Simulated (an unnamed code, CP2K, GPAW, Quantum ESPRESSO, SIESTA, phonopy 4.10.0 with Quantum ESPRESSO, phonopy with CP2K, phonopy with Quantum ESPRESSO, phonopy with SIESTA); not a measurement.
## YAlS3 (Pm-3m): frozen phonons in the unit cell

Is this structure of YAlS3 (Pm-3m) stable at the zone centre, and do the programs agree?

Calculated with Quantum ESPRESSO 7.5; DFT LDA, plane waves, GBRV ultrasoft pseudopotentials (first level).

The structure was built from a prototype and need not be the compound's stable phase.

## Step 1: Set-up

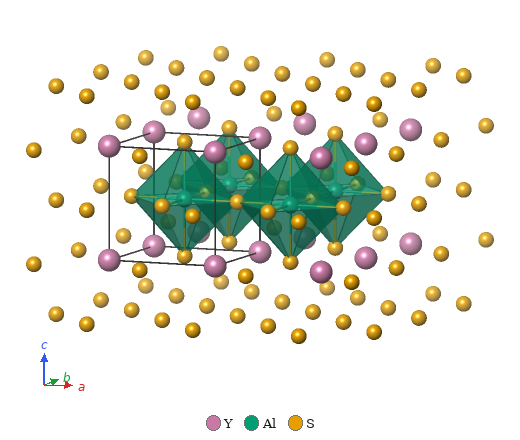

Start, viewed slightly off an axis; yttrium pink, aluminium teal, sulfur orange. 2×2×1 cells are drawn. Some periodic images of atoms are drawn too.

Structure file:

```cif
data_structure
_symmetry_space_group_name_H-M 'P 1'
_symmetry_Int_Tables_number 1
_cell_length_a 4.6550
_cell_length_b 4.6550
_cell_length_c 4.6550
_cell_angle_alpha 90.000
_cell_angle_beta 90.000
_cell_angle_gamma 90.000
_cell_volume 100.87
loop_
_atom_site_label
_atom_site_type_symbol
_atom_site_fract_x
_atom_site_fract_y
_atom_site_fract_z
_atom_site_occupancy
Y1 Y 0.00000 0.00000 0.00000 1
Al2 Al 0.50000 0.50000 0.50000 1
S3 S 0.50000 0.50000 0.00000 1
S4 S 0.50000 0.00000 0.50000 1
S5 S 0.00000 0.50000 0.50000 1
```

## Step 2: A first look

A cheap run with smearing and empty bands tells whether the crystal has a gap, which sets the smearing width and the k meshes later on.

This step: DFT LDA, scalar-relativistic, plane waves, PAW; PAW set soft_1 (unnamed code).

The input, input.yaml:

```yaml
crystal:
  lattice:
    - [4.655, 0.0, 0.0]
    - [0.0, 4.655, 0.0]
    - [0.0, 0.0, 4.655]
  atoms:
    - { symbol: "Y", position: [0.0, 0.0, 0.0] }
    - { symbol: Al, position: [0.5, 0.5, 0.5] }
    - { symbol: S, position: [0.5, 0.5, 0.0] }
    - { symbol: S, position: [0.5, 0.0, 0.5] }
    - { symbol: S, position: [0.0, 0.5, 0.5] }
kpoints:
  mp_grid: { grid: [4, 4, 4] }
hamiltonian:
  xc: lda
  pseudopotentials: { kind: paw, paw: { folder: soft_1 }, xc_functional: pbe }
scf:
  occupations: { method: gaussian, width: 0.1 }
output:
  forces: true
  stress: true
  eigenvalues: true
```

The run is started by

```sh
dft run input.yaml --threads 4 --pin off --max-ram 9216MiB --backend cpu --events-out ev --progress --plain --runs-dir out
```

Numbers of over 12 decimals in the logs are rounded to 6 here.

Log:

```text
Engine: dft, aarch64-unknown-linux-gnu
Pseudopotentials: kind: paw
Pseudopotential: Y, paw, valence charge 11, recommended cutoff 420 eV (normal), soft_1/Y.paw
Pseudopotential: Al, paw, valence charge 3, recommended cutoff 420 eV (normal), soft_1/Al.paw
Pseudopotential: S, paw, valence charge 6, recommended cutoff 420 eV (normal), soft_1/S.paw
Functional definition: SPW92
  exchange = slater_x
  correlation = pw_c
Crystal: 5 atoms, lattice volume = 100.869 Å³
Basis set: ecut = 420 eV, 1935 PW (Γ)
Bands: 21, of which v1, the nominal top of the filled ones, is band 16 counted from 1 (15 counted from 0)
Symmetry: 48 space group operations
Space group: Pm-3m (ITA 221), of the structure as read, at distance tolerance 4.7e-5 Å
k-points: 10 of 64
Non-local potential: Y, projectors of the file, l = 0: 3, l = 1: 2, l = 2: 2, l = 3: 1
Non-local potential: Al, projectors of the file, l = 0: 2, l = 1: 2, l = 2: 1
[...]
--- Forces (eV/Å), atoms counted from 1 ---
  atom   1  Y     -0.00000000    -0.00000000     0.00000000
  atom   2  Al     0.00000000     0.00000000     0.00000000
  atom   3  S      0.00000000     0.00000000     0.00000000
  atom   4  S     -0.00000000    -0.00000000     0.00000000
  atom   5  S      0.00000000    -0.00000000    -0.00000000
  max |Σ_I F_I| component: 3.68e-30 eV/Å
--- Stress (GPa, compression-positive) ---
       -6.384492       0.000000       0.000000
        0.000000      -6.384492       0.000000
        0.000000       0.000000      -6.384492
  P = ⅓ Tr σ = -6.3845 GPa (-63.845 kbar)
--- Band table (eV; the first three rows and the last of 10) ---
  k-point 0: bands = [... 12 lower, 6.6289, 7.2428, 7.2428, 7.2428, 7.2731, 8.8136, 8.8136, 9.2198, ... 1 higher]
  k-point 1: bands = [... 12 lower, 6.0054, 6.0054, 6.8920, 6.8920, 8.4724, 9.3190, 9.3710, 10.0749, ... 1 higher]
  k-point 2: bands = [... 12 lower, 5.5087, 5.5087, 6.6135, 6.6135, 9.5488, 9.7985, 10.8999, 11.0790, ... 1 higher]
  k-point 9: bands = [... 12 lower, 6.5733, 8.2546, 8.2546, 8.2546, 9.2559, 9.9021, 9.9021, 9.9021, ... 1 higher]
[key lines of the parts left out:]
SCF converged after 7 iterations
Free energy (F): -6872.745613 eV
Fermi energy:    8.283647 eV
```

Elapsed: 0.56 s, on 4 threads of Arm Neoverse V1, shared host; peak memory 0.33 GiB; 1.7 s of CPU time.

Worked out from the results:

```
pressure          : -6.384 GPa
volume per atom   : 20.17 Å³
gap on the k-mesh : 0 eV
```

No gap opens on this mesh, so smearing is kept; the start stands at -6.4 GPa.

## Step 3: Relaxing the cell, Quantum ESPRESSO LDA

A level has its own equilibrium cell, which is sought here; levels that aren't relaxed below take the first one's cell. Plane waves with GBRV ultrasoft potentials: the basis doesn't move with the atoms and converges with the cutoff.

This step: DFT LDA, plane waves, GBRV ultrasoft pseudopotentials (Quantum ESPRESSO 7.5).

The input, relax.py:

```python
import os
import numpy as np
from ase.io import read, write
from ase.calculators.espresso import Espresso, EspressoProfile
from ase.constraints import FixSymmetry
from ase.optimize import BFGS
from ase.filters import FrechetCellFilter

def calculator(label):
    return Espresso(profile=EspressoProfile(command='mpirun -n 4 pw.x -nk 4', pseudo_dir=os.path.abspath('pseudo')), directory=label,
                    pseudopotentials={'Y': 'Y.upf', 'Al': 'Al.upf', 'S': 'S.upf'}, kpts=(8, 8, 8),
                    input_data=dict(ecutwfc=54.0, ecutrho=324.0, occupations='smearing', smearing='fd', degauss=0.00735, conv_thr=1e-10,
                                    mixing_beta=0.7, electron_maxstep=200, tprnfor=True, tstress=True, disk_io='none'))

atoms = read('POSCAR')
atoms.set_constraint(FixSymmetry(atoms, symprec=1e-3))
atoms.calc = calculator('relax')
opt = BFGS(FrechetCellFilter(atoms), trajectory='relax.traj')
if not opt.run(fmax=0.002, steps=80):
    raise RuntimeError('relaxation not converged')
print('cell', atoms.cell.cellpar().round(4), 'volume per atom', round(atoms.get_volume() / len(atoms), 4))
```

The input, POSCAR:

```
Y  Al S 
 1.0000000000000000
     4.6550000000000002    0.0000000000000000    0.0000000000000000
     0.0000000000000000    4.6550000000000002    0.0000000000000000
     0.0000000000000000    0.0000000000000000    4.6550000000000002
 Y   Al  S  
   1   1   3
Direct
  0.0000000000000000  0.0000000000000000  0.0000000000000000
  0.5000000000000000  0.5000000000000000  0.5000000000000000
  0.5000000000000000  0.5000000000000000  0.0000000000000000
  0.5000000000000000  0.0000000000000000  0.5000000000000000
  0.0000000000000000  0.5000000000000000  0.5000000000000000
```

The run is started by

```sh
python relax.py
```

Log:

```text
[clock times left out]
Step          Energy          fmax
BFGS:    0    -2342.250822        0.794498
BFGS:    1    -2342.276703        0.728119
BFGS:    2    -2342.402659        0.071006
BFGS:    3    -2342.403787        0.005397
BFGS:    4    -2342.403791        0.000034
cell [ 4.5396  4.5396  4.5396 90.     90.     90.    ] volume per atom 18.7098
```

Step by step:

```
step  energy less that of the first step (eV)  volume (Å³)
   1                                   0.0000       100.87
   2                                  -0.0259       100.18
   3                                  -0.1518        92.97
   4                                  -0.1530        93.59
   5                                  -0.1530        93.55
```

```
conventional cell, symmetrised  before  after  change
                         a (Å)   4.655  4.540  -2.5 %
                         b (Å)   4.655  4.540  -2.5 %
                         c (Å)   4.655  4.540  -2.5 %
              volume (Å³/atom)   20.17  18.71  -7.3 %
```

Final coordinates:

```xyz
5
Lattice="4.5396 0.0000 0.0000 0.0000 4.5396 0.0000 0.0000 0.0000 4.5396" Properties=species:S:1:pos:R:3 pbc="T T T"
Y     0.0000    0.0000    0.0000
Al    2.2698    2.2698    2.2698
S     2.2698    2.2698    0.0000
S     2.2698    0.0000    2.2698
S     0.0000    2.2698    2.2698
```

Numbers from this step:

```yaml
volume_per_atom: 18.71 Å³
```

The cutoff is raised for this step, since the stress converges more slowly than the forces and a low one would shrink the cell.

## Step 4: Forces on displaced atoms, Quantum ESPRESSO LDA (own cell)

At the zone centre all cells move alike, so single atoms of the unit cell are moved, by 0.02 Å along the few directions that symmetry leaves unlike.

The input, forces.py:

```python
import os
import numpy as np
from ase.io import read, write
from ase.calculators.espresso import Espresso, EspressoProfile
from glob import glob

def calculator(label):
    return Espresso(profile=EspressoProfile(command='mpirun -n 4 pw.x -nk 4', pseudo_dir=os.path.abspath('pseudo')), directory=label,
                    pseudopotentials={'Y': 'Y.upf', 'Al': 'Al.upf', 'S': 'S.upf'}, kpts=(8, 8, 8),
                    input_data=dict(ecutwfc=40.0, ecutrho=240.0, occupations='smearing', smearing='fd', degauss=0.00735, conv_thr=1e-10,
                                    mixing_beta=0.7, electron_maxstep=200, tprnfor=True, tstress=False, disk_io='none'))

forces = []
for name in sorted(glob('POSCAR-*')):
    atoms = read(name, format='vasp')
    atoms.calc = calculator(name.replace('POSCAR', 'disp'))
    forces.append(atoms.get_forces())
    print(name, 'energy', round(atoms.get_potential_energy(), 6), 'eV  largest force', round(float(abs(forces[-1]).max()), 5), 'eV/A', flush=True)
np.save('forces.npy', np.array(forces))
```

The input, POSCAR:

```
Y  Al S 
 1.0000000000000000
     4.5395509000000001    0.0000000000000000    0.0000000000000000
     0.0000000000000000    4.5395509000000001    0.0000000000000000
     0.0000000000000000    0.0000000000000000    4.5395509000000001
 Y   Al  S  
   1   1   3
Direct
  0.0000000000000000  0.0000000000000000  0.0000000000000000
  0.5000000000000000  0.5000000000000000  0.5000000000000000
  0.5000000000000000  0.5000000000000000  0.0000000000000000
  0.5000000000000000  0.0000000000000000  0.5000000000000000
  0.0000000000000000  0.5000000000000000  0.5000000000000000
```

The input, displace.py:

```python
import phonopy
from phonopy.interface.calculator import read_crystal_structure, write_supercells_with_displacements

cell, info = read_crystal_structure('POSCAR', interface_mode='vasp')
ph = phonopy.Phonopy(cell, supercell_matrix=[1, 1, 1], primitive_matrix='P')
ph.generate_displacements(distance=0.02)
write_supercells_with_displacements('vasp', ph.supercell, ph.supercells_with_displacements)
ph.save('phonopy_disp.yaml')
print(len(ph.supercells_with_displacements), 'displaced supercells of', len(ph.supercell), 'atoms')
```

The run is started by

```sh
python displace.py
python forces.py
```

Log:

```text
POSCAR-001 energy -2342.400161 eV  largest force 0.06439 eV/A
POSCAR-002 energy -2342.397672 eV  largest force 0.23206 eV/A
POSCAR-003 energy -2342.398072 eV  largest force 0.23616 eV/A
```

The largest force components lie between 0.064 and 0.24 eV/Å. The forces are taken at 40 Ry, well under the cutoff of the relaxation, so they carry a larger basis error.

## Step 5: Force constants by phonopy, Quantum ESPRESSO LDA (own cell)

Forces over shifts give the constants, symmetry fills in the rest, and the drift of the forces is removed so that the acoustic modes vanish at Γ.

The input, phonons.py:

```python
import numpy as np
import phonopy

ph = phonopy.load('phonopy_disp.yaml', produce_fc=False, is_nac=False)
f = np.load('forces.npy')
ph.forces = f - f.mean(axis=1, keepdims=True)
ph.produce_force_constants()
ph.symmetrize_force_constants()
ph.run_qpoints([[0, 0, 0]])
print('THz', np.round(ph.qpoints.frequencies[0], 3))
ph.set_irreps([0, 0, 0], degeneracy_tolerance=0.05)
ph.show_irreps()
```

The run is started by

```sh
python phonons.py
```

Log:

```text
THz [-5.039 -5.039 -5.039 -4.742 -4.742 -4.742  0.     0.     0.     3.18
  3.18   3.18  14.462 14.462 14.462]

-------------------------------
  Irreducible representations
-------------------------------
q-point: [0. 0. 0.]
Point group: m-3m
Point group at q-point: m-3m

Original rotation matrices:

     1         2         3         4         5         6
 --------  --------  --------  --------  --------  --------
  1  0  0  -1  0  0   0 -1  0   0  1  0  -1  0  0   1  0  0
  0  1  0   0 -1  0   1  0  0  -1  0  0   0 -1  0   0  1  0
  0  0  1   0  0 -1   0  0  1   0  0 -1   0  0  1   0  0 -1

     7         8         9        10        11        12
 --------  --------  --------  --------  --------  --------
  0  1  0   0 -1  0   1  0  0  -1  0  0   0 -1  0   0  1  0
 -1  0  0   1  0  0   0 -1  0   0  1  0  -1  0  0   1  0  0
  0  0  1   0  0 -1   0  0 -1   0  0  1   0  0 -1   0  0  1

    13        14        15        16        17        18
 --------  --------  --------  --------  --------  --------
 -1  0  0   1  0  0   0  1  0   0 -1  0   0  0  1   0  0 -1
  0  1  0   0 -1  0   1  0  0  -1  0  0   1  0  0  -1  0  0
  0  0 -1   0  0  1   0  0 -1   0  0  1   0  1  0   0 -1  0

    19        20        21        22        23        24
 --------  --------  --------  --------  --------  --------
  0  0  1   0  0 -1   0  0  1   0  0 -1   0  0  1   0  0 -1
  0 -1  0   0  1  0  -1  0  0   1  0  0   0  1  0   0 -1  0
  1  0  0  -1  0  0   0 -1  0   0  1  0  -1  0  0   1  0  0

    25        26        27        28        29        30
 --------  --------  --------  --------  --------  --------
  0  0 -1   0  0  1   0  0 -1   0  0  1   0  0 -1   0  0  1
  1  0  0  -1  0  0   0 -1  0   0  1  0  -1  0  0   1  0  0
  0 -1  0   0  1  0  -1  0  0   1  0  0   0  1  0   0 -1  0

    31        32        33        34        35        36
 --------  --------  --------  --------  --------  --------
  0  0 -1   0  0  1   0  1  0   0 -1  0   1  0  0  -1  0  0
[...]
37        38        39        40        41        42
 --------  --------  --------  --------  --------  --------
[...]
43        44        45        46        47        48
 --------  --------  --------  --------  --------  --------
[...]
Transformation matrix:

 1.000  0.000  0.000
 0.000  1.000  0.000
 0.000  0.000  1.000

Rotation matrices after transformation matrix:

     E         i        C4        S4       C4^2       sgh
 --------  --------  --------  --------  --------  --------
[...]
C4        S4       C4^2       sgh       C2        sgd
 --------  --------  --------  --------  --------  --------
[...]
C4^2       sgh       C2        sgd       C3        S6
 --------  --------  --------  --------  --------  --------
[...]
C2        sgd       C3        S6        C4        S4
 --------  --------  --------  --------  --------  --------
[...]
C3        S6        C2        sgd       C3        S6
 --------  --------  --------  --------  --------  --------
[...]
C4        S4        C3        S6        C4        S4
 --------  --------  --------  --------  --------  --------
[...]
0  1  0   0 -1  0   0  0  1   0  0 -1   0  0  1   0  0 -1
  1  0  0  -1  0  0   1  0  0  -1  0  0   0 -1  0   0  1  0

    C3        S6        C2        sgd       C3        S6
 --------  --------  --------  --------  --------  --------
  0 -1  0   0  1  0  -1  0  0   1  0  0   0 -1  0   0  1  0
  0  0  1   0  0 -1   0  0  1   0  0 -1   0  0 -1   0  0  1
 -1  0  0   1  0  0   0  1  0   0 -1  0   1  0  0  -1  0  0

    C2        sgd       C3        S6        C4        S4
 --------  --------  --------  --------  --------  --------
 -1  0  0   1  0  0   0  1  0   0 -1  0   1  0  0  -1  0  0
  0  0 -1   0  0  1   0  0 -1   0  0  1   0  0 -1   0  0  1
  0 -1  0   0  1  0  -1  0  0   1  0  0   0  1  0   0 -1  0

Character table:

  1 (  -5.039): T2u
    ( 3,   0.0) ( 3, 180.0) ( 1, 180.0) ( 1,   0.0) ( 1, 180.0) ( 1,   0.0)
    ( 1, 180.0) ( 1,   0.0) ( 1, 180.0) ( 1,   0.0) ( 1,   0.0) ( 1, 180.0)
    ( 1, 180.0) ( 1,   0.0) ( 1,   0.0) ( 1, 180.0) ( 0,   0.0) ( 0,   0.0)
    ( 1,   0.0) ( 1, 180.0) ( 0,   0.0) ( 0,   0.0) ( 1, 180.0) ( 1,   0.0)
    ( 0,   0.0) ( 0,   0.0) ( 1,   0.0) ( 1, 180.0) ( 0,   0.0) ( 0,   0.0)
    ( 1, 180.0) ( 1,   0.0) ( 0,   0.0) ( 0,   0.0) ( 1, 180.0) ( 1,   0.0)
    ( 0,   0.0) ( 0,   0.0) ( 1,   0.0) ( 1, 180.0) ( 0,   0.0) ( 0,   0.0)
    ( 1,   0.0) ( 1, 180.0) ( 0,   0.0) ( 0,   0.0) ( 1, 180.0) ( 1,   0.0)

  4 (  -4.742): T1u
    ( 3,   0.0) ( 3, 180.0) ( 1,   0.0) ( 1, 180.0) ( 1, 180.0) ( 1,   0.0)
    ( 1,   0.0) ( 1, 180.0) ( 1, 180.0) ( 1,   0.0) ( 1, 180.0) ( 1,   0.0)
    ( 1, 180.0) ( 1,   0.0) ( 1, 180.0) ( 1,   0.0) ( 0,   0.0) ( 0,   0.0)
    ( 1, 180.0) ( 1,   0.0) ( 0,   0.0) ( 0,   0.0) ( 1,   0.0) ( 1, 180.0)
    ( 0,   0.0) ( 0,   0.0) ( 1, 180.0) ( 1,   0.0) ( 0,   0.0) ( 0,   0.0)
    ( 1,   0.0) ( 1, 180.0) ( 0,   0.0) ( 0,   0.0) ( 1,   0.0) ( 1, 180.0)
    ( 0,   0.0) ( 0,   0.0) ( 1, 180.0) ( 1,   0.0) ( 0,   0.0) ( 0,   0.0)
    ( 1, 180.0) ( 1,   0.0) ( 0,   0.0) ( 0,   0.0) ( 1,   0.0) ( 1, 180.0)

  7 (  -0.000): T1u
[...]
10 (   3.180): T1u
[...]
13 (  14.462): T1u
    ( 3,   0.0) ( 3, 180.0) ( 1,   0.0) ( 1, 180.0) ( 1, 180.0) ( 1,   0.0)
    ( 1,   0.0) ( 1, 180.0) ( 1, 180.0) ( 1,   0.0) ( 1, 180.0) ( 1,   0.0)
    ( 1, 180.0) ( 1,   0.0) ( 1, 180.0) ( 1,   0.0) ( 0,   0.0) ( 0,   0.0)
    ( 1, 180.0) ( 1,   0.0) ( 0,   0.0) ( 0,   0.0) ( 1,   0.0) ( 1, 180.0)
    ( 0,   0.0) ( 0,   0.0) ( 1, 180.0) ( 1,   0.0) ( 0,   0.0) ( 0,   0.0)
    ( 1,   0.0) ( 1, 180.0) ( 0,   0.0) ( 0,   0.0) ( 1,   0.0) ( 1, 180.0)
    ( 0,   0.0) ( 0,   0.0) ( 1, 180.0) ( 1,   0.0) ( 0,   0.0) ( 0,   0.0)
    ( 1, 180.0) ( 1,   0.0) ( 0,   0.0) ( 0,   0.0) ( 1,   0.0) ( 1, 180.0)
```

Worked out from the results:

| Quantity | Value |
| --- | --- |
| highest optical zone-centre mode (no LO-TO term) | 482.4 cm⁻¹ |
| lowest optical zone-centre mode | -168.1 cm⁻¹ |

No LO-TO term; unit eigenvectors of the mass-weighted matrix. Modes at Γ, with each element's share of the kinetic energy (negative means imaginary):

```
mode  frequency (cm⁻¹)  symmetry  Y %  Al %  S %
   1            -168.1       T2u    0     0  100
   2            -168.1       T2u    0     0  100
   3            -168.1       T2u    0     0  100
   4            -158.2       T1u   45     0   55
   5            -158.2       T1u   45     0   55
   6            -158.2       T1u   45     0   55
   7               0.0       T1u   42    13   45
   8               0.0       T1u   42    13   45
   9               0.0       T1u   42    13   45
  10             106.1       T1u   13    49   38
  11             106.1       T1u   13    49   38
  12             106.1       T1u   13    49   38
  13             482.4       T1u    0    38   62
  14             482.4       T1u    0    38   62
  15             482.4       T1u    0    38   62
```

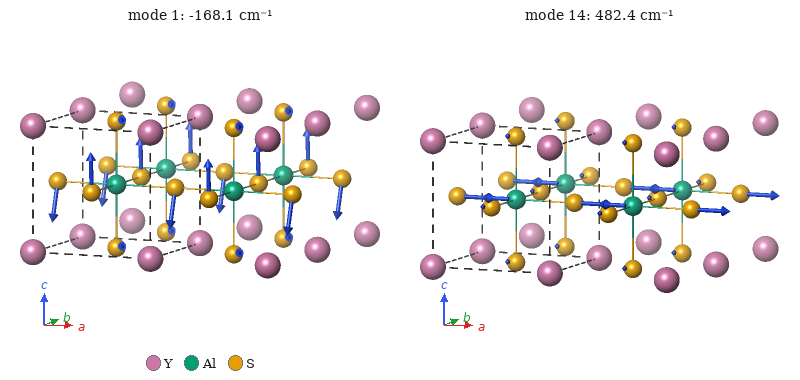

Displacement patterns of modes 1 and 14 at Γ; arrows are exaggerated. 2×2×1 cells are drawn. Some periodic images of atoms are drawn too.

The lowest optical mode at Γ is imaginary, 168i cm⁻¹.

## Step 6: The level's own cell, SIESTA LDA DZP

A level has its own equilibrium cell, which is sought here; levels that aren't relaxed below take the first one's cell. Strictly confined atomic orbitals (DZP) keep the basis small; forces then carry an error of the basis and a ripple from the real-space grid.

This step: DFT LDA, numerical atomic orbitals (DZP), PseudoDojo norm-conserving pseudopotentials converted to PSML (SIESTA 5.4.2).

The input, relax.py:

```python
import os
import numpy as np
from ase.io import read, write
from ase.units import Rydberg
from ase.calculators.siesta import Siesta
from ase.calculators.siesta.parameters import Species
from ase.constraints import FixSymmetry
from ase.optimize import BFGS
from ase.filters import FrechetCellFilter

def calculator(label):
    return Siesta(label='siesta', directory=label, command='mpirun -n 4 siesta < PREFIX.fdf > PREFIX.out', xc='PW92', basis_set='DZP',
                  energy_shift=0.01 * Rydberg, mesh_cutoff=800 * Rydberg, spin='non-polarized', pseudo_path=os.path.abspath('pseudo'), symlink_pseudos=True,
                  species=[Species(symbol=e, basis_set='DZP', pseudopotential=e + '.psml') for e in ['Y', 'Al', 'S']],
                  fdf_arguments={'kgrid.MonkhorstPack': ['8 0 0 0.0', '0 8 0 0.0', '0 0 8 0.0'], 'SCF.DM.Tolerance': 1e-6, 'MaxSCFIterations': 200, 'SCF.MustConverge': True,
                                 'ElectronicTemperature': '0.1 eV', 'SCF.Mixer.Weight': 0.2, 'SCF.Mixer.History': 8, 'Diag.ParallelOverK': True,
                                 'Grid.CellSampling': ['0.5 0.5 0.0', '0.5 0.0 0.5', '0.0 0.5 0.5']})

atoms = read('POSCAR')
atoms.set_constraint(FixSymmetry(atoms, symprec=1e-3))
atoms.calc = calculator('relax')
opt = BFGS(FrechetCellFilter(atoms), trajectory='relax.traj')
if not opt.run(fmax=0.002, steps=80):
    raise RuntimeError('relaxation not converged')
print('cell', atoms.cell.cellpar().round(4), 'volume per atom', round(atoms.get_volume() / len(atoms), 4))
```

POSCAR is that of step 4.

The run is started by

```sh
python relax.py
```

Log:

```text
[clock times left out]
Step          Energy          fmax
BFGS:    0    -2083.334834        0.026972
BFGS:    1    -2083.334863        0.024313
BFGS:    2    -2083.334984        0.000301
cell [ 4.5431  4.5431  4.5431 90.     90.     90.    ] volume per atom 18.7537
```

Hardware: 4 MPI ranks.

No atom moved by 0.005 Å in the relaxation.

Numbers from this step:

```yaml
volume_per_atom: 18.75 Å³
```

Its volume is 0.2 % above that of the first level.

(Part 1 of 3 ends here.)

[Host names and launcher messages were left out of these logs when they were recorded.]

[Logs are printed without paths, hosts, clocks, repeated set-up lines and the standing remarks that a program may print on its own settings, such as how far it seeks lower states.]

[Hosts, paths, dates, database ids (printed as entryN), source tags and the programs' standing remarks are cut or masked in the printed files.]
